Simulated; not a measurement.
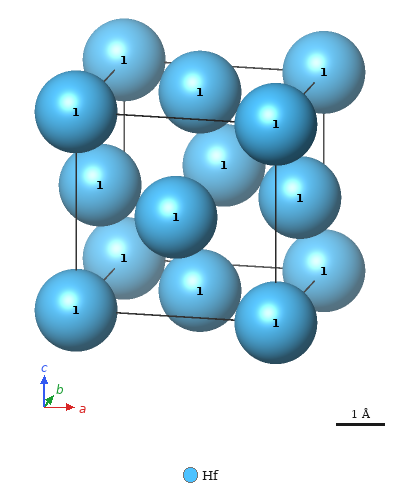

The structure as given in the input (spheres-only view of the cell 4 times as large as that of the calculation, set on its symmetry axes, seen slightly off an axis; atoms are numbered from 1 in the order of the input).

# Single-point calculation of Hf

Hf (1 atom in the cell), computed with DFT, PBE, PAW with the program's default frozen-core files, scalar-relativistic, no spin polarisation.

Its volume is 0.91 times that of the source entry. It belongs to a series of runs on one base structure; here: volume scaled by 0.907, to set the pressure. Figures and captions count atoms from 1; the log counts them from 0 in places.

Input file
```yaml
crystal:
  lattice:
    - [0.0, 2.1713053751, 2.1713053751]
    - [2.1713053751, 0.0, 2.1713053751]
    - [2.1713053751, 2.1713053751, 0.0]
  atoms:
    - { symbol: Hf, position: [0.0, 0.0, 0.0] }
kpoints:
  mp_grid: { grid: [15, 15, 15] }
scf:
  occupations: { method: fermi_dirac, width: 0.08 }
hamiltonian:
  xc: pbe
  pseudopotentials: { kind: paw }
output:
  forces: true
  stress: true
  eigenvalues: true
  write_density: true
  write_potential: true
  elf: true
  volumetric_format: npy
```

Machine: 1 thread of Intel Xeon (Sapphire Rapids), 64 GiB of memory available, shared host.

Command:
```bash
dft run input.yaml --threads 1 --pin off --max-ram 3584MiB --backend cpu --events-out ev --progress --plain --runs-dir out
```

What the program printed
```
Engine: dft, x86_64-unknown-linux-gnu
Pseudopotentials: kind: paw
Pseudopotential: Hf, paw, valence charge 26, recommended cutoff 420 eV (normal), Hf.paw
Functional definition: PBE
  parameter kappa = 0.804
  parameter beta = 0.06672455060314922
  exchange = pbe_x(kappa = kappa, mu = beta*pi^2/3)
  correlation = pbe_c(beta = beta)
Crystal: 1 atoms, lattice volume = 20.474 Å³
Basis set: ecut = 420 eV, 411 PW (Γ), exchange–correlation on 48×48×48 points (8 copies of the dense FFT grid, shifted against one another)
Bands: 17, of which v1, the nominal top of the filled ones, is band 13 counted from 1 (12 counted from 0)
Symmetry: 48 space group operations
Space group: Fm-3m (ITA 225), of the structure as read, at distance tolerance 2.7e-5 Å
k-points: 120 of 3375
Non-local potential: Hf, projectors of the file, l = 0: 3, l = 1: 2, l = 2: 2, l = 3: 3
PAW form: soft (Blöchl's): semilocal exchange-correlation on the pseudo side does not see the compensation charge
PAW one-centre angular grid: Hf, 590 points (default); XC on 64 Gauss nodes
Initial density: superposition of atomic densities (neutral atoms: chi_scale 0, normalization atom), corrected by the library's trained network
Initial wavefunctions: pseudopotential atomic-orbital guess
Functional: x = pbe(κ = 0.804, μ = 0.2195149727645171), c = pbe(β = 0.06672455060314922)
SCF iter   1: F=—  HF=-15721.235762 eV  |F-HF|=—  |Δ(HF+E_count)|=         —  Δρ=2.35e-3  dr2=4.81e-4  ethr=1.77e-3  ⟨swp⟩=5.0  Hψ=8686  notcnv=0
preconditioner: auto → none  [metal: Δε(μ)=0.023 eV  Ē_g=18.710 eV  σ=0.080 eV  W_gap=0.07  n_scr=8 (ndim 8)  ℏωp=40.2 eV  f_vac=0.000  D(μ)=1.39/eV (n_scr^D=14)  sad-step TF]
SCF iter   2: F=—  HF=-15721.235504 eV  |F-HF|=—  |Δ(HF+E_count)|=   2.59e-4  Δρ=1.45e-3  dr2=2.05e-4  ethr=1.85e-6  ⟨swp⟩=2.2  Hψ=3928  notcnv=0
SCF iter   3: F=—  HF=-15721.235546 eV  |F-HF|=—  |Δ(HF+E_count)|=   4.24e-5  Δρ=3.25e-4  dr2=1.80e-5  ethr=7.87e-7  ⟨swp⟩=2.0  Hψ=3602  notcnv=0
SCF iter   4: F=—  HF=-15721.235523 eV  |F-HF|=—  |Δ(HF+E_count)|=   2.35e-5  Δρ=9.70e-5  dr2=5.80e-7  ethr=6.91e-8  ⟨swp⟩=2.0  Hψ=3600  notcnv=0
SCF iter   5: F=—  HF=-15721.235522 eV  |F-HF|=—  |Δ(HF+E_count)|=   2.56e-7  Δρ=2.40e-5  dr2=3.35e-8  ethr=2.23e-9  ⟨swp⟩=2.0  Hψ=3605  notcnv=0
SCF iter   6: F=-15721.235522 eV  HF=-15721.235522 eV  |F-HF|=5.52e-9  |Δ(HF+E_count)|=   4.52e-8  Δρ=1.09e-5  dr2=1.64e-8  ethr=1.29e-10  ⟨swp⟩=7.3  Hψ=11918  notcnv=0
SCF 1 converged in 6 iterations: F = -15721.235522 eV  dr2 = 1.64e-8
  greatest PAW one-centre occupation: 0.998 electrons in one spin orbital (limit 2), on the Hf atom at site 0 (counted from 0), in its partial waves of l = 0
SCF converged after 6 iterations
Free energy (F): -15721.235522 eV
Harris-Foulkes:  -15721.235522 eV  (|F-HF|=5.52e-9)
Internal energy: -15721.206923 eV  (E = F + TS)
E sigma→0 (E₀):  -15721.221222 eV
Entropy (-TS):   -0.028600 eV (-28.600 meV/atom)
Fermi energy:    21.752587 eV
--- Per-component energies (eV) ---
  E_band       = 93.337784
  E_kinetic    = 428.149716
  E_local      = -4830.537694  (includes V_loc(G=0)·N_el)
  E_nonlocal   = -1243.936796
  E_hartree    = 2293.893550
  E_xc         = -301.492176
  E_vxc        = -268.035340  (∫ρ·V_xc dr)
  E_paw        = -6928.694646  (= ΣΔE_a)
  E_vpaw       = 1419.923000  (= ΣTr[D̂ρ^β])
  E_aug_tail   = -0.000001  (compensation charges beyond the density's cutoff)
  E_ewald      = -5138.588875
  E_smearing   = -0.028600  (= −TS)
  E_closure    = -0.000000  (closes the sum)
  Σ components = -15721.235522   (vs F -15721.235522, Δ=0.00e0)
--- Forces (eV/Å), atoms counted from 1 ---
  atom   1  Hf    -0.00000000    -0.00000000    -0.00000000
  max |Σ_I F_I| component: 3.94e-31 eV/Å
--- Stress (GPa, compression-positive) ---
       11.703384      -0.000000       0.000000
       -0.000000      11.703384      -0.000000
        0.000000      -0.000000      11.703384
  P = ⅓ Tr σ = 11.7034 GPa (117.034 kbar)
--- Band table (eV; the first three rows and the last of 120) ---
  k-point 0: bands = ["-39.7719", "-7.9532", "-7.9532", "-7.9532", "10.2720", "10.3075", "10.3075", "10.3075", "10.4006", "10.4006", "10.4006", "14.2477", "23.1631", "23.1631", "23.1631", "26.2847", "26.2847"]
  k-point 1: bands = ["-39.7679", "-8.0043", "-7.9595", "-7.9595", "10.2750", "10.3067", "10.3098", "10.3098", "10.3965", "10.3965", "10.4007", "14.4206", "22.9895", "23.2475", "23.2475", "26.1893", "26.1893"]
  k-point 2: bands = ["-39.7565", "-8.1465", "-7.9772", "-7.9772", "10.2825", "10.3056", "10.3161", "10.3161", "10.3853", "10.3853", "10.4012", "14.9149", "22.5661", "23.4501", "23.4501", "26.0027", "26.0027"]
  k-point 119: bands = ["-39.6483", "-8.6932", "-8.6439", "-8.3463", "10.3151", "10.3182", "10.3289", "10.3456", "10.3478", "10.3567", "10.3792", "19.7214", "21.0145", "21.5907", "24.5778", "29.1702", "31.1621"]
```

File rho_z.tsv
```
# z_ang	rho[e/angstrom^3]
# format = dft-planar-average/11
# lattice	0.000000000	2.171305375	2.171305375
# lattice	2.171305375	0.000000000	2.171305375
# lattice	2.171305375	2.171305375	0.000000000
# sites	1
# site	72	0.000000000	0.000000000	0.000000000
0.000000	3.343955e0
0.127945	3.198085e0
0.255891	2.799948e0
0.383836	2.250864e0
0.511782	1.672540e0
0.639727	1.163954e0
0.767672	7.770035e-1
0.895618	5.171884e-1
1.023563	3.609124e-1
1.151509	2.755578e-1
1.279454	2.328837e-1
1.407399	2.139461e-1
1.535345	2.086597e-1
1.663290	2.139461e-1
1.791236	2.328837e-1
1.919181	2.755578e-1
2.047126	3.609124e-1
2.175072	5.171884e-1
2.303017	7.770035e-1
2.430963	1.163954e0
2.558908	1.672540e0
2.686853	2.250864e0
2.814799	2.799948e0
2.942744	3.198085e0
```

File v_z.tsv
```
# z_ang	v_es[eV]	v_tot[eV]
# format = dft-planar-average/11
# xc	pbe
# density_cutoff_ev	1680
# datasets	Hf=:simpson_from_first_knot:soft
# lattice	0.000000000	2.171305375	2.171305375
# lattice	2.171305375	0.000000000	2.171305375
# lattice	2.171305375	2.171305375	0.000000000
# sites	1
# site	72	0.000000000	0.000000000	0.000000000
0.000000	7.002782e0	-8.208076e0
0.127945	7.146510e0	-7.906293e0
0.255891	7.599501e0	-7.010551e0
0.383836	8.415139e0	-5.540355e0
0.511782	9.650400e0	-3.540451e0
0.639727	1.131118e1	-1.112481e0
0.767672	1.329641e1	1.591383e0
0.895618	1.538668e1	4.340253e0
1.023563	1.732699e1	6.846473e0
1.151509	1.889716e1	8.847446e0
1.279454	1.998364e1	1.019628e1
1.407399	2.061335e1	1.092397e1
1.535345	2.082009e1	1.114360e1
1.663290	2.061335e1	1.092397e1
1.791236	1.998364e1	1.019628e1
1.919181	1.889716e1	8.847446e0
2.047126	1.732699e1	6.846473e0
2.175072	1.538668e1	4.340253e0
2.303017	1.329641e1	1.591383e0
2.430963	1.131118e1	-1.112481e0
2.558908	9.650400e0	-3.540451e0
2.686853	8.415139e0	-5.540355e0
2.814799	7.599501e0	-7.010551e0
2.942744	7.146510e0	-7.906293e0
```

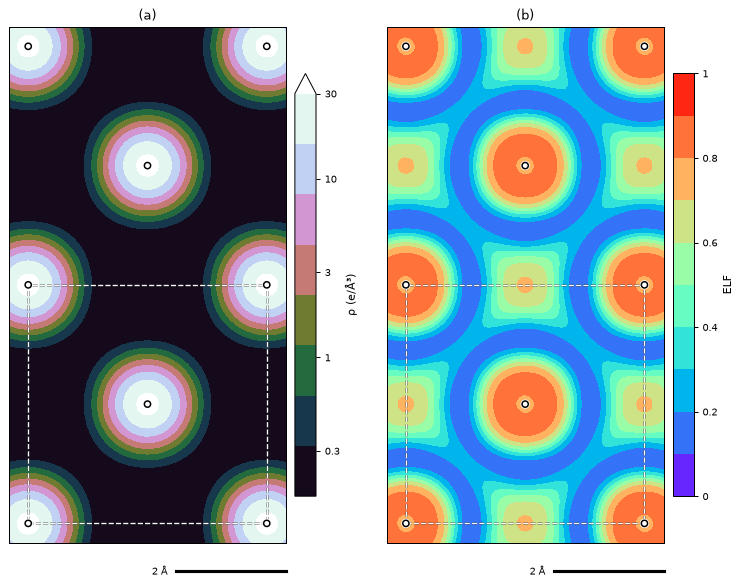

(a) valence electron density; (b) electron localisation function on the (100) plane of the conventional cell. Circles mark the nuclei in the plane (Hf). The section cuts through Hf sites. Hf–Hf (3.07 Å): ρ is about 0.21 e/Å³ halfway; the ELF is about 0.25 at the midpoint; no shared electron pair. Away from the nuclei the density in this plane falls to 0.17 e/Å³ at its lowest.  The strong features right at Hf lie inside the PAW spheres (semicore, d or f shells) and say nothing about bonding. Core electrons are frozen (PAW), so the fields are smoothed inside the atomic spheres.

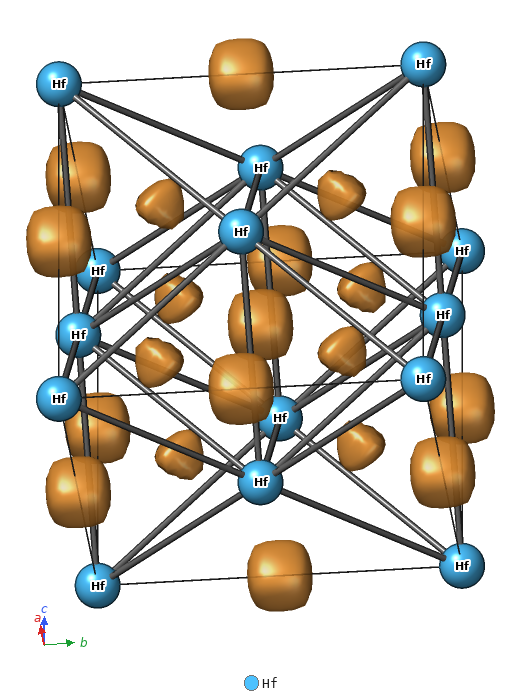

Isosurface of the ELF at 0.6 (orange), seen at an oblique angle. Core shells and regions of very low density are left out. Sticks mark near contacts. The outline is the cell set on symmetry axes. Values along the shortest contacts: Hf–Hf (3.07 Å): the ELF is about 0.25 at the midpoint; no shared electron pair.

Results in brief

- outcome: converged
- space group (tolerance 0.01 Å): Fm-3m (225)
- electrons treated: 26
- free energy: −15721.2355 eV
- Fermi energy: 21.753 eV
- pressure: 11.70 GPa
- largest force (length of the vector): under 0.001 eV/Å
- wall time: 2.2 s
- peak memory: 0.37 GiB

Remarks

Spin–orbit coupling is left out, which matters for Hf. The cell is under a pressure of 11.7 GPa at this level, so it is not at its equilibrium volume.
